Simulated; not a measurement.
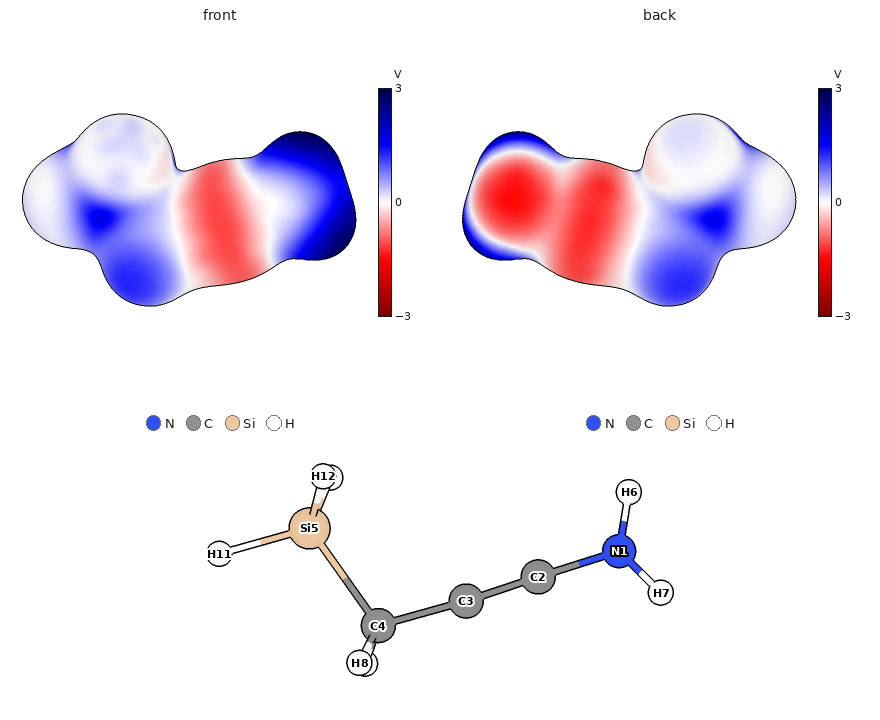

Figure 1: C3H7NSi (SMILES NC#CC[SiH3]). The electrostatic potential painted on the density surface at 0.004 e/bohr³, seen from the front and from behind; red is negative and blue positive. The bare structure is drawn below in the same view.

Geometry: PBE0-D4/def2-TZVP.

Theory: RKS PBE0-D4/def2-TZVPP.

```xyz
12

N     1.3005    2.6147   -0.4638
C     0.9438    1.3791   -0.0639
C     0.6690    0.2500    0.2548
C     0.2789   -1.1007    0.5946
Si   -1.3612   -1.5220   -0.2412
H     0.5373    3.2048   -0.7595
H     1.9324    3.0985    0.1565
H     0.1527   -1.2296    1.6756
H     1.0253   -1.8334    0.2669
H    -1.2209   -1.4223   -1.7161
H    -1.7630   -2.9110    0.1146
H    -2.4179   -0.5834    0.2158
```

**Where is the surface potential most negative and most positive?**

The most negative region (about −1.4 V, or −32 kcal/mol for a unit charge) lies over N1, the most positive (about +2.8 V, or +65 kcal/mol for a unit charge) over H6 and H7. N1 is a likely acceptor of a hydrogen bond.

Timing: the PBE0-D4/def2-TZVPP single point behind this (12 atoms in its input) took 2.5 s of wall time on 4 threads of AMD EPYC 7B13. The command was `dft run in.yaml --threads 4 --pin off --events-out ev --progress --plain --max-ram 10444MiB`. The host was shared, and the program was a development build.
